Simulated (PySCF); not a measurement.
# C₄H₆OSi: core binding energies at several levels of theory, part 2 of 4

PySCF 2.14.0. Atoms count from 0. Earlier steps stand in the parts before.

### Step 5. Core holes by ΔSCF: PBE0, X2C

Job settings and geometry (Å):

```
{"job": {"kind": "xps", "xc": "PBE0"}, "charge": 0, "multiplicity": 1}
Si     2.092035     0.241387    -0.083704
C      0.233975     0.159637     0.061384
C     -0.611776     0.214413     1.140479
C     -1.941314     0.121247     0.630451
C     -1.808100     0.016142    -0.722783
O     -0.512166     0.037639    -1.073335
H      2.519137     1.437323    -0.870602
H      2.635768    -0.979246    -0.751380
H      2.631181     0.337410     1.304417
H     -0.311900     0.311855     2.182195
H     -2.872194     0.131225     1.193017
H     -2.525705    -0.076942    -1.534869
```

Method: delta-SCF UKS PBE0, pcX-2 on the ionised atom, pcseg-1 elsewhere, spin-free X2C.

The log of the run:

```text
ground state, core basis on atom 0 (Si), 160 functions
  cycle   1  E = -520.98428746  |g| = 3.60e-01
  cycle   2  E = -520.97261113  |g| = 4.51e-01
  cycle   3  E = -521.01298118  |g| = 6.51e-02
  cycle   4  E = -521.01349201  |g| = 3.61e-02
  cycle   5  E = -521.01378115  |g| = 1.03e-02
  cycle   6  E = -521.01380462  |g| = 3.44e-03
  cycle   7  E = -521.01380872  |g| = 2.50e-04
  E(ground) = -521.01364329 Eh
hole in Si 1s of atom 0
  cycle   1  E = -452.15482086  |g| = 4.38e+00
  cycle   2  E = -452.56067692  |g| = 1.88e+00
  cycle   3  E = -453.03166353  |g| = 5.98e-01
  cycle   4  E = -453.17620138  |g| = 3.19e-01
  cycle   5  E = -453.22669540  |g| = 1.03e-01
  cycle   6  E = -453.23162481  |g| = 2.56e-02
  cycle   7  E = -453.23188580  |g| = 9.13e-03
  cycle   8  E = -453.23191626  |g| = 4.03e-03
  cycle   9  E = -453.23192434  |g| = 3.73e-04
  E(ion) = -453.23171181 Eh   <S^2> = 0.7519   hole on atom = 1.000   binding energy = 1844.440 eV
hole in Si 2p of atom 0
  cycle   1  E = -516.76472056  |g| = 1.22e+00
  cycle   2  E = -516.78644911  |g| = 9.23e-01
  cycle   3  E = -517.05366746  |g| = 2.57e-01
  cycle   4  E = -517.08631310  |g| = 1.10e-01
  cycle   5  E = -517.09142792  |g| = 4.19e-02
  cycle   6  E = -517.09222567  |g| = 1.09e-02
  cycle   7  E = -517.09227479  |g| = 3.95e-03
  cycle   8  E = -517.09228157  |g| = 8.00e-04
  cycle   9  E = -517.09228306  |g| = 2.96e-04
  E(ion) = -517.09207326 Eh   <S^2> = 0.7528   hole on atom = 1.002   binding energy = 106.711 eV
  2p3/2 = 106.497 eV   2p1/2 = 107.113 eV
ground state, core basis on atom 1 (C), 149 functions
  cycle   1  E = -520.95390752  |g| = 6.24e-02
  cycle   2  E = -520.95372810  |g| = 3.72e-02
  cycle   3  E = -520.95382857  |g| = 3.17e-02
  cycle   4  E = -520.95408099  |g| = 4.17e-03
  cycle   5  E = -520.95408531  |g| = 9.71e-04
  cycle   6  E = -520.95408369  |g| = 2.62e-04
  E(ground) = -520.95371972 Eh
hole in C 1s of atom 1
  cycle   1  E = -509.68656693  |g| = 1.53e+00
  cycle   2  E = -508.69379054  |g| = 2.06e+00
  cycle   3  E = -510.18520663  |g| = 4.14e-01
  cycle   4  E = -510.23776732  |g| = 2.46e-01
  cycle   5  E = -510.26865294  |g| = 6.19e-02
  cycle   6  E = -510.27027945  |g| = 1.89e-02
  cycle   7  E = -510.27045502  |g| = 8.77e-03
  cycle   8  E = -510.27049353  |g| = 3.51e-03
  cycle   9  E = -510.27050788  |g| = 1.39e-03
  cycle  10  E = -510.27051481  |g| = 7.79e-04
  cycle  11  E = -510.27051562  |g| = 3.96e-04
  E(ion) = -510.27012487 Eh   <S^2> = 0.7751   hole on atom = 1.000   binding energy = 290.715 eV
ground state, core basis on atom 2 (C), 149 functions
  cycle   1  E = -520.95083257  |g| = 6.30e-02
  cycle   2  E = -520.95053746  |g| = 4.30e-02
  cycle   3  E = -520.95070143  |g| = 3.42e-02
  cycle   4  E = -520.95099169  |g| = 5.86e-03
  cycle   5  E = -520.95099708  |g| = 6.45e-04
  cycle   6  E = -520.95099728  |g| = 2.33e-04
  E(ground) = -520.95073008 Eh
hole in C 1s of atom 2
  cycle   1  E = -509.72015968  |g| = 1.52e+00
  cycle   2  E = -509.08958177  |g| = 1.80e+00
  cycle   3  E = -510.20822912  |g| = 4.34e-01
  cycle   4  E = -510.24768359  |g| = 3.25e-01
  cycle   5  E = -510.29241990  |g| = 5.02e-02
  cycle   6  E = -510.29335996  |g| = 1.57e-02
  cycle   7  E = -510.29348675  |g| = 5.00e-03
  cycle   8  E = -510.29350748  |g| = 2.74e-03
  cycle   9  E = -510.29351736  |g| = 1.31e-03
  cycle  10  E = -510.29352194  |g| = 1.01e-03
  cycle  11  E = -510.29352397  |g| = 3.21e-04
  E(ion) = -510.29330779 Eh   <S^2> = 0.7709   hole on atom = 1.000   binding energy = 290.003 eV
ground state, core basis on atom 3 (C), 149 functions
  cycle   1  E = -520.95127859  |g| = 6.01e-02
  cycle   2  E = -520.95123553  |g| = 2.25e-02
  cycle   3  E = -520.95125039  |g| = 2.09e-02
  cycle   4  E = -520.95135774  |g| = 2.16e-03
  cycle   5  E = -520.95136025  |g| = 2.27e-04
  E(ground) = -520.95103440 Eh
hole in C 1s of atom 3
  cycle   1  E = -509.72341858  |g| = 1.52e+00
  cycle   2  E = -509.14071077  |g| = 1.77e+00
  cycle   3  E = -510.19399988  |g| = 4.66e-01
  cycle   4  E = -510.24389569  |g| = 3.29e-01
  cycle   5  E = -510.29025737  |g| = 5.05e-02
  cycle   6  E = -510.29120904  |g| = 1.60e-02
  cycle   7  E = -510.29134142  |g| = 5.02e-03
  cycle   8  E = -510.29136174  |g| = 2.79e-03
  cycle   9  E = -510.29137158  |g| = 1.20e-03
  cycle  10  E = -510.29137726  |g| = 6.65e-04
  cycle  11  E = -510.29137789  |g| = 3.74e-04
  E(ion) = -510.29116878 Eh   <S^2> = 0.7703   hole on atom = 1.000   binding energy = 290.070 eV
ground state, core basis on atom 4 (C), 149 functions
  cycle   1  E = -520.95312377  |g| = 6.19e-02
  cycle   2  E = -520.95293729  |g| = 3.62e-02
  cycle   3  E = -520.95302217  |g| = 3.07e-02
  cycle   4  E = -520.95325307  |g| = 5.61e-03
  cycle   5  E = -520.95325923  |g| = 5.01e-04
  cycle   6  E = -520.95325902  |g| = 2.37e-04
  E(ground) = -520.95292549 Eh
hole in C 1s of atom 4
  cycle   1  E = -509.67489162  |g| = 1.52e+00
  cycle   2  E = -508.75627692  |g| = 2.01e+00
  cycle   3  E = -510.16382097  |g| = 4.19e-01
  cycle   4  E = -510.20771901  |g| = 2.90e-01
  cycle   5  E = -510.25086781  |g| = 5.84e-02
  cycle   6  E = -510.25224059  |g| = 1.38e-02
  cycle   7  E = -510.25234886  |g| = 4.93e-03
  cycle   8  E = -510.25237123  |g| = 3.16e-03
  cycle   9  E = -510.25238063  |g| = 1.86e-03
  cycle  10  E = -510.25238789  |g| = 1.03e-03
  cycle  11  E = -510.25238945  |g| = 4.19e-04
  E(ion) = -510.25206412 Eh   <S^2> = 0.7749   hole on atom = 1.000   binding energy = 291.185 eV
ground state, core basis on atom 5 (O), 149 functions
  cycle   1  E = -520.97735512  |g| = 9.34e-02
  cycle   2  E = -520.97688524  |g| = 6.01e-02
  cycle   3  E = -520.97697400  |g| = 5.53e-02
  cycle   4  E = -520.97756177  |g| = 5.87e-03
  cycle   5  E = -520.97757118  |g| = 5.78e-04
  cycle   6  E = -520.97757128  |g| = 2.54e-04
  E(ground) = -520.97736577 Eh
hole in O 1s of atom 5
  cycle   1  E = -500.32843605  |g| = 2.24e+00
  cycle   2  E = -499.72842337  |g| = 2.28e+00
  cycle   3  E = -501.01187312  |g| = 5.63e-01
  cycle   4  E = -501.06178907  |g| = 4.27e-01
  cycle   5  E = -501.15942252  |g| = 4.72e-02
  cycle   6  E = -501.16019414  |g| = 1.13e-02
  cycle   7  E = -501.16024717  |g| = 5.74e-03
  cycle   8  E = -501.16026298  |g| = 1.85e-03
  cycle   9  E = -501.16026445  |g| = 4.94e-04
  E(ion) = -501.15990152 Eh   <S^2> = 0.7588   hole on atom = 1.000   binding energy = 539.261 eV
```

Wall time 50 s (1 thread of Arm Neoverse V2, shared host); peak memory 0.65 GiB.

Binding energies by hole, beside the orbital energy of the ground state; the difference holds orbital relaxation and, for a density functional, its self-interaction error:

| hole | stands for | environment | ΔSCF (eV; 2p as the shell's mean) | −ε (eV) | ⟨S²⟩ |
| --- | --- | --- | --- | --- | --- |
| Si1s on Si0 | Si0 | silicon bonded to C, 3 H | 1844.44 | 1806.7 | 0.752 |
| Si2p on Si0 | Si0 | silicon bonded to C, 3 H | 106.70 | 99.6 | 0.753 |
| C1s on C1 | C1 | substituted aromatic carbon next to the ring oxygen | 290.72 | 279.6 | 0.775 |
| C1s on C2 | C2 | aromatic CH | 290.00 | 278.6 | 0.771 |
| C1s on C3 | C3 | aromatic CH | 290.07 | 278.5 | 0.770 |
| C1s on C4 | C4 | aromatic CH next to the ring oxygen | 291.19 | 279.9 | 0.775 |
| O1s on O5 | O5 | aromatic ring oxygen | 539.26 | 525.1 | 0.759 |

With the spin-orbit splitting: Si0 2p3/2 106.50, 2p1/2 107.11 eV. The table gives each 2p level as the mean over the whole 2p shell (two parts 2p3/2, one part 2p1/2), which differs a little from the single hole in the log.

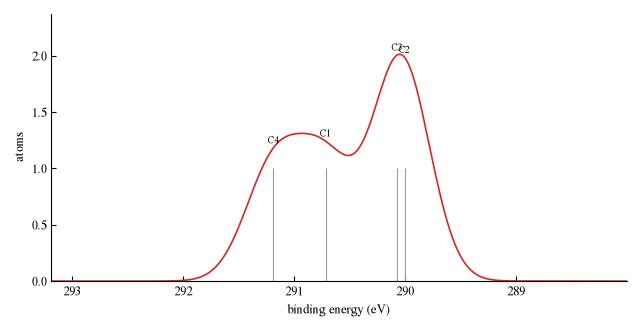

The C1s photoelectron lines, weighted by the number of atoms. Lines are broadened to a width of 0.60 eV (Gaussian).

### Step 6. Core holes by ΔSCF: PBE, X2C

Settings changed since step 5:

```diff
@@ -1,2 +1,2 @@
-{"job": {"kind": "xps", "xc": "PBE0"}, "charge": 0, "multiplicity": 1}
+{"job": {"kind": "xps", "xc": "PBE"}, "charge": 0, "multiplicity": 1}
 Si     2.092035     0.241387    -0.083704
```

Level: delta-SCF UKS PBE, pcX-2 on the ionised atom, pcseg-1 elsewhere, spin-free X2C.

The log of the run:

```text
ground state, core basis on atom 0 (Si), 160 functions
  cycle   1  E = -520.92975130  |g| = 4.54e-01
  cycle   2  E = -520.85573270  |g| = 7.41e-01
  cycle   3  E = -520.97762213  |g| = 1.19e-01
  cycle   4  E = -520.97969308  |g| = 6.39e-02
  cycle   5  E = -520.98056290  |g| = 2.09e-02
  cycle   6  E = -520.98067054  |g| = 7.22e-03
  cycle   7  E = -520.98068334  |g| = 1.64e-03
  cycle   8  E = -520.98068441  |g| = 6.28e-04
  cycle   9  E = -520.98068325  |g| = 1.07e-04
  E(ground) = -520.98042941 Eh
hole in Si 1s of atom 0
  cycle   1  E = -452.15520545  |g| = 4.42e+00
  cycle   2  E = -449.97826071  |g| = 2.81e+00
  cycle   3  E = -441.72536769  |g| = 3.44e+00
  cycle   4  E = -453.08439786  |g| = 5.09e-01
  cycle   5  E = -453.11377303  |g| = 4.86e-01
  cycle   6  E = -453.22107592  |g| = 1.89e-01
  cycle   7  E = -453.23920478  |g| = 6.85e-02
  cycle   8  E = -453.24081833  |g| = 3.67e-02
  cycle   9  E = -453.24145993  |g| = 6.84e-03
  cycle  10  E = -453.24148525  |g| = 3.25e-03
  cycle  11  E = -453.24149004  |g| = 9.07e-04
  cycle  12  E = -453.24149063  |g| = 1.41e-04
  E(ion) = -453.24117273 Eh   <S^2> = 0.7514   hole on atom = 1.000   binding energy = 1843.279 eV
hole in Si 2p of atom 0
  cycle   1  E = -516.74106550  |g| = 1.23e+00
  cycle   2  E = -515.59662464  |g| = 1.60e+00
  cycle   3  E = -516.70289301  |g| = 7.63e-01
  cycle   4  E = -517.03699999  |g| = 2.55e-01
  cycle   5  E = -517.05216883  |g| = 1.99e-01
  cycle   6  E = -517.07003177  |g| = 5.63e-02
  cycle   7  E = -517.07119722  |g| = 2.98e-02
  cycle   8  E = -517.07162737  |g| = 4.24e-03
  cycle   9  E = -517.07163420  |g| = 3.06e-03
  cycle  10  E = -517.07163978  |g| = 7.04e-04
  cycle  11  E = -517.07163866  |g| = 1.43e-04
  E(ion) = -517.07132682 Eh   <S^2> = 0.7517   hole on atom = 1.002   binding energy = 106.372 eV
  2p3/2 = 106.154 eV   2p1/2 = 106.777 eV
ground state, core basis on atom 1 (C), 149 functions
  cycle   1  E = -520.91910008  |g| = 7.78e-02
  cycle   2  E = -520.91817225  |g| = 6.65e-02
  cycle   3  E = -520.91825326  |g| = 6.50e-02
  cycle   4  E = -520.91934377  |g| = 1.26e-02
  cycle   5  E = -520.91938109  |g| = 3.76e-03
  cycle   6  E = -520.91938296  |g| = 9.68e-04
  cycle   7  E = -520.91938268  |g| = 2.94e-04
  E(ground) = -520.91884434 Eh
hole in C 1s of atom 1
  cycle   1  E = -509.66783394  |g| = 1.54e+00
  cycle   2  E = -507.55840021  |g| = 2.63e+00
  cycle   3  E = -510.06999768  |g| = 5.91e-01
  cycle   4  E = -510.07739905  |g| = 5.57e-01
  cycle   5  E = -510.24416363  |g| = 1.28e-01
  cycle   6  E = -510.25007061  |g| = 5.61e-02
  cycle   7  E = -510.25125807  |g| = 3.30e-02
  cycle   8  E = -510.25168637  |g| = 1.05e-02
  cycle   9  E = -510.25173583  |g| = 8.14e-04
  cycle  10  E = -510.25173696  |g| = 6.12e-04
  cycle  11  E = -510.25173572  |g| = 2.55e-04
  E(ion) = -510.25115670 Eh   <S^2> = 0.7670   hole on atom = 1.000   binding energy = 290.283 eV
ground state, core basis on atom 2 (C), 149 functions
  cycle   1  E = -520.91650338  |g| = 7.80e-02
  cycle   2  E = -520.91535995  |g| = 7.28e-02
  cycle   3  E = -520.91552936  |g| = 6.73e-02
  cycle   4  E = -520.91667481  |g| = 1.62e-02
  cycle   5  E = -520.91672732  |g| = 2.01e-03
  cycle   6  E = -520.91673168  |g| = 9.59e-04
  cycle   7  E = -520.91673160  |g| = 1.61e-04
  E(ground) = -520.91633090 Eh
hole in C 1s of atom 2
  cycle   1  E = -509.70096251  |g| = 1.53e+00
  cycle   2  E = -508.25803511  |g| = 2.27e+00
  cycle   3  E = -510.09023065  |g| = 6.13e-01
  cycle   4  E = -510.08717237  |g| = 6.40e-01
  cycle   5  E = -510.26955007  |g| = 1.10e-01
  cycle   6  E = -510.27329068  |g| = 6.30e-02
  cycle   7  E = -510.27503116  |g| = 1.34e-02
  cycle   8  E = -510.27511445  |g| = 4.97e-03
  cycle   9  E = -510.27512591  |g| = 1.95e-03
  cycle  10  E = -510.27512901  |g| = 5.78e-04
  cycle  11  E = -510.27512840  |g| = 2.42e-04
  E(ion) = -510.27481636 Eh   <S^2> = 0.7644   hole on atom = 1.000   binding energy = 289.570 eV
ground state, core basis on atom 3 (C), 149 functions
  cycle   1  E = -520.91698151  |g| = 7.44e-02
  cycle   2  E = -520.91676899  |g| = 3.53e-02
  cycle   3  E = -520.91661034  |g| = 4.29e-02
  cycle   4  E = -520.91706787  |g| = 6.29e-03
  cycle   5  E = -520.91707725  |g| = 1.01e-03
  cycle   6  E = -520.91707898  |g| = 3.47e-04
  E(ground) = -520.91661377 Eh
hole in C 1s of atom 3
  cycle   1  E = -509.70298616  |g| = 1.53e+00
  cycle   2  E = -508.19422108  |g| = 2.30e+00
  cycle   3  E = -510.02293644  |g| = 7.09e-01
  cycle   4  E = -510.07036910  |g| = 6.63e-01
  cycle   5  E = -510.26837411  |g| = 9.25e-02
  cycle   6  E = -510.27091442  |g| = 5.75e-02
  cycle   7  E = -510.27233179  |g| = 1.43e-02
  cycle   8  E = -510.27242769  |g| = 3.13e-03
  cycle   9  E = -510.27243331  |g| = 1.40e-03
  cycle  10  E = -510.27243324  |g| = 7.45e-04
  cycle  11  E = -510.27243403  |g| = 3.13e-04
  E(ion) = -510.27213459 Eh   <S^2> = 0.7640   hole on atom = 1.000   binding energy = 289.651 eV
ground state, core basis on atom 4 (C), 149 functions
  cycle   1  E = -520.91877863  |g| = 7.65e-02
  cycle   2  E = -520.91801136  |g| = 6.07e-02
  cycle   3  E = -520.91792933  |g| = 6.22e-02
  cycle   4  E = -520.91891720  |g| = 1.44e-02
  cycle   5  E = -520.91895852  |g| = 1.50e-03
  cycle   6  E = -520.91895869  |g| = 9.11e-04
  cycle   7  E = -520.91895845  |g| = 1.62e-04
  E(ground) = -520.91846278 Eh
hole in C 1s of atom 4
  cycle   1  E = -509.65787711  |g| = 1.53e+00
  cycle   2  E = -506.25984492  |g| = 2.96e+00
  cycle   3  E = -509.92111753  |g| = 8.12e-01
  cycle   4  E = -510.03398794  |g| = 7.09e-01
  cycle   5  E = -510.21723929  |g| = 1.81e-01
  cycle   6  E = -510.22585440  |g| = 1.31e-01
  cycle   7  E = -510.23475916  |g| = 2.80e-02
  cycle   8  E = -510.23511585  |g| = 1.33e-02
  cycle   9  E = -510.23519994  |g| = 2.14e-03
  cycle  10  E = -510.23520426  |g| = 1.14e-03
  cycle  11  E = -510.23520345  |g| = 3.46e-04
  E(ion) = -510.23472221 Eh   <S^2> = 0.7666   hole on atom = 1.000   binding energy = 290.719 eV
ground state, core basis on atom 5 (O), 149 functions
  cycle   1  E = -520.94225296  |g| = 1.17e-01
  cycle   2  E = -520.94041913  |g| = 1.06e-01
  cycle   3  E = -520.94025809  |g| = 1.07e-01
  cycle   4  E = -520.94247576  |g| = 1.77e-02
  cycle   5  E = -520.94256030  |g| = 1.09e-03
  cycle   6  E = -520.94255969  |g| = 8.07e-04
  cycle   7  E = -520.94256000  |g| = 2.11e-04
  E(ground) = -520.94224472 Eh
hole in O 1s of atom 5
  cycle   1  E = -500.30413493  |g| = 2.26e+00
  cycle   2  E = -498.68002436  |g| = 2.85e+00
  cycle   3  E = -500.63964119  |g| = 9.60e-01
  cycle   4  E = -500.74658987  |g| = 8.26e-01
  cycle   5  E = -501.13123919  |g| = 1.08e-01
  cycle   6  E = -501.13565102  |g| = 3.23e-02
  cycle   7  E = -501.13610585  |g| = 1.50e-02
  cycle   8  E = -501.13620399  |g| = 4.71e-03
  cycle   9  E = -501.13621471  |g| = 1.83e-03
  cycle  10  E = -501.13621752  |g| = 3.16e-04
  E(ion) = -501.13568077 Eh   <S^2> = 0.7571   hole on atom = 1.000   binding energy = 538.964 eV
```

Run time: 27 s. Hardware: 1 thread of Arm Neoverse V2, shared host; peak memory 0.57 GiB.

Binding energies by hole, beside the orbital energy of the ground state; the difference holds orbital relaxation and, for a density functional, its self-interaction error:

| hole | stands for | environment | ΔSCF (eV; 2p as the shell's mean) | −ε (eV) | ⟨S²⟩ |
| --- | --- | --- | --- | --- | --- |
| Si1s on Si0 | Si0 | silicon bonded to C, 3 H | 1843.28 | 1783.5 | 0.751 |
| Si2p on Si0 | Si0 | silicon bonded to C, 3 H | 106.36 | 94.1 | 0.752 |
| C1s on C1 | C1 | substituted aromatic carbon next to the ring oxygen | 290.28 | 270.3 | 0.767 |
| C1s on C2 | C2 | aromatic CH | 289.57 | 269.3 | 0.764 |
| C1s on C3 | C3 | aromatic CH | 289.65 | 269.3 | 0.764 |
| C1s on C4 | C4 | aromatic CH next to the ring oxygen | 290.72 | 270.5 | 0.767 |
| O1s on O5 | O5 | aromatic ring oxygen | 538.96 | 512.6 | 0.757 |

With the spin-orbit splitting: Si0 2p3/2 106.15, 2p1/2 106.78 eV. The table gives each 2p level as the mean over the whole 2p shell (two parts 2p3/2, one part 2p1/2), which differs a little from the single hole in the log.

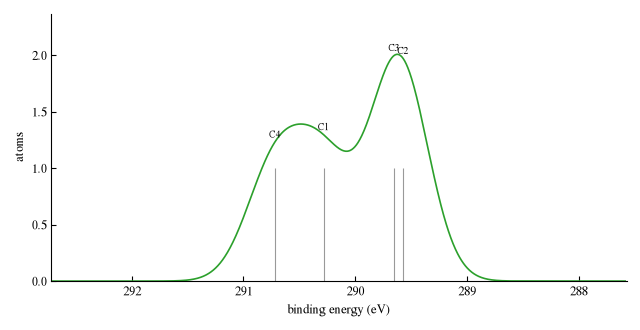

The C1s photoelectron lines, weighted by the number of atoms. Lines are broadened to a width of 0.60 eV (Gaussian).

(Part 2 of 4 ends here.)
